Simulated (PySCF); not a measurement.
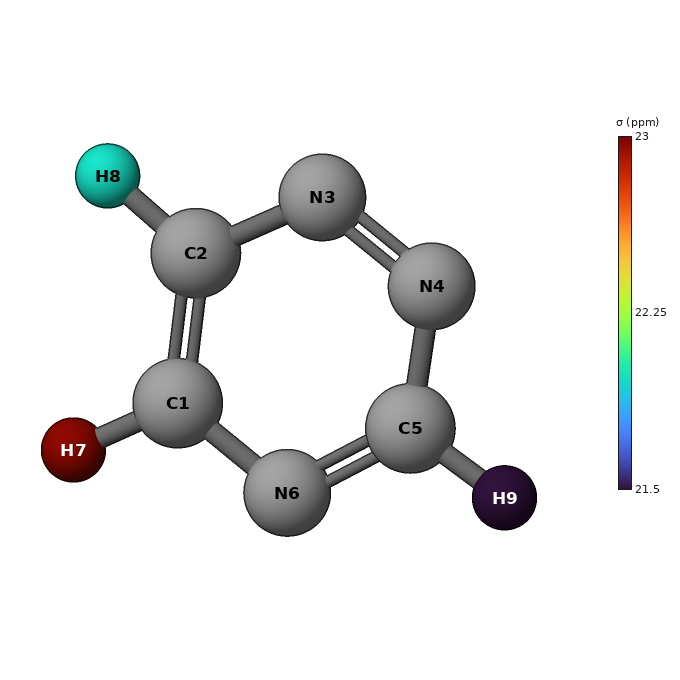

Atoms are coloured by their isotropic NMR shieldings (H only, the others grey). The geometry was computed by an optimisation with PBE0-D3(BJ)/def2-SVP. No frequency run is at hand to confirm it as a minimum. Properties computed with GIAO B3LYP/pcSseg-2 NMR shielding, non-relativistic, gas phase (PySCF 2.14.0).

List the isotropic NMR shieldings of the H atoms.

```
atom  σ (ppm)
  H7    22.97
  H8    21.97
  H9    21.50
```

The B3LYP/pcSseg-2 NMR shielding run behind this (9 atoms in its input) took 25 s of wall time on one thread (processor not recorded).
